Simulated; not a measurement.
```xyz
5
charge -1, multiplicity 1
C     0.2210   -1.0998    0.7806
Mg   -0.8035    0.4946   -0.3472
Cl    1.9447   -1.0431    0.7303
H    -1.2501    0.1028   -2.0350
H    -1.2339    1.9632    0.5799
```

Work out the structure from the coordinates.

Formula CH2ClMg(-). This geometry has Cs symmetry. Coordination: 1 C bent; 1 Mg trigonal planar.

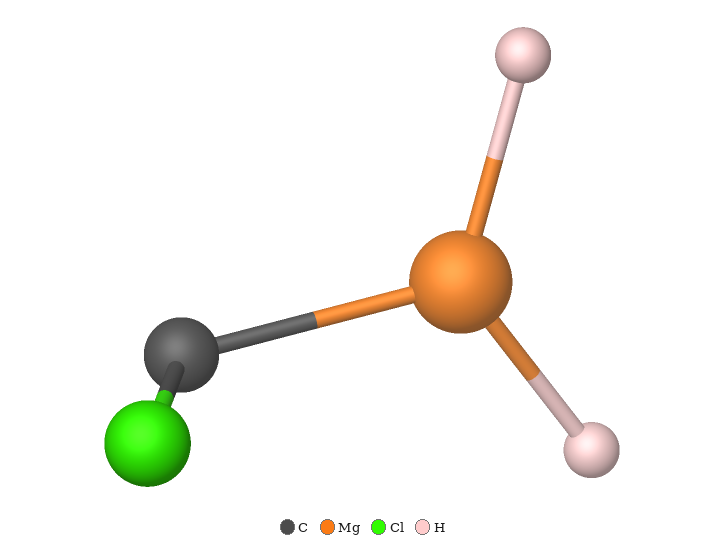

Figure made from data computed with an electronic-structure code.

Cost: the wB97M-V/def2-TZVPPD run behind this (5 atoms in its input) took 20 s of wall time on 2 threads of Arm Neoverse V2. The host was shared with other jobs. The program was a development build.
